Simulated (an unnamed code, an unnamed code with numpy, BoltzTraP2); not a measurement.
## SnGeC2 (invented, CuAu-ordered zincblende type): Seebeck coefficient, 600 K against p-type doping, fitted and tested on a withheld row

System: SnGeC2 (invented, CuAu-ordered zincblende type), 1 Ge, 1 Sn and 2 C in the cell, space group P-4m2. Cell as run: a = 3.385, b = 3.385, c = 4.827 Å, angles 90.0, 90.0, 90.0°, 4 atoms. From the study “Carriers in SnGeC2 (invented, CuAu-ordered zincblende type)”.

Method: DFT PBEsol, scalar-relativistic, plane waves, PAW (unnamed code). Settings shared by all rows: cutoff 420 eV. Semilocal functionals usually give gaps that are too small, and light masses that are too light along with them. Spin–orbit coupling is left out, which can shift and split bands of the heavier elements. The structure was built on a prototype and is not known to exist; its stability against other structures was not tested.

Boltzmann transport in rigid bands with a constant relaxation time, without phonon drag. Mean of the diagonal.

Computed values, one withheld:

```
p-type doping (cm⁻³)  Seebeck coefficient, 600 K (μV/K)
            1.000e17                              801.8
            1.000e18                              603.5
            3.000e18                              509.1
            1.000e19                                  ?
            3.000e19                              314.4
            1.000e20                              220.1
            3.000e20                              149.8
            1.000e21                               97.9
```

Choose a law, fit it, and give the withheld Seebeck coefficient, 600 K (p-type doping = 1.000e19 cm⁻³).

**Law.** For a non-degenerate semiconductor the Seebeck coefficient moves by (k/e) ln 10 = 198 μV/K for each decade of carriers, a straight line in log10 n. Only rows with |S| over 200 μV/K (a picked bound, near the onset of degeneracy) and past any maximum of |S| are used. In symbols, S = c0 + c1 log10 n, with Seebeck coefficient, 600 K in μV/K.

**Fit.** Least squares on 5 rows: the means are 18.5908 for log10 n and 489.78 for the value; the sums about the means are Sxx = 5.66383 and Sxy = -1101.2. So c1 = Sxy/Sxx = -194.427 and c0 = 489.78 − c1 × 18.5908 = 4104.33.

| p-type doping (cm⁻³) | log10 n | computed | fit | computed − fit |
| --- | --- | --- | --- | --- |
| 1.000e17 | 17 | 801.8 | 799.07 | 2.73 |
| 1.000e18 | 18 | 603.5 | 604.64 | -1.14 |
| 3.000e18 | 18.477 | 509.1 | 511.90 | -2.80 |
| 3.000e19 | 19.477 | 314.4 | 317.48 | -3.08 |
| 1.000e20 | 20 | 220.1 | 215.79 | 4.31 |

The slope is -194 μV/K a decade, 98 % of the non-degenerate 198.

**Prediction.** At p-type doping = 1.000e19 cm⁻³, log10 n = 19, so the law predicts 410.22 μV/K. The computed value is 406.3 μV/K, 3.92 below the prediction (1.0 % of it). The row lies between fitted rows, so this is an interpolation. The miss is 1.3 times the rms residual of the fit, 2.99.

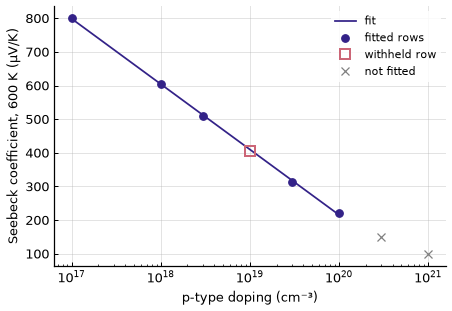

The rows, the fitted law and the withheld row.

Measured cost of this study's runs, whether or not they are used above (unnamed code, PBEsol, SnGeC2, 4 atoms, cutoff 420 eV), all on 2 threads of Arm Neoverse V2, shared host:

| run | k-mesh | dense mesh | runs | wall time |
| --- | --- | --- | --- | --- |
| SCF | 6×6×4 | – | 1 | 1.5 s |
| cell relaxation | 6×6×4 | – | 1 | 8.6 s |
| cell relaxation | 8×8×6 | – | 2 | 7.7 to 12 s each |
| SCF, dense-mesh levels and bands, from a saved state | 8×8×6 | 18×18×12 | 1 | 22 s |
| SCF and states at listed k-points, from a saved state | 8×8×6 | – | 3 | 4.6 to 13 s each |

[Launcher and loader lines and one remark on files are left out of these logs.]

[Logs are printed without paths, hosts, clocks, repeated set-up lines and the standing remarks that a program may print on its own settings, such as how far it seeks lower states.]

[Hosts, paths, dates, database ids (printed as entryN), source tags and the programs' standing remarks are cut or masked in the printed files.]
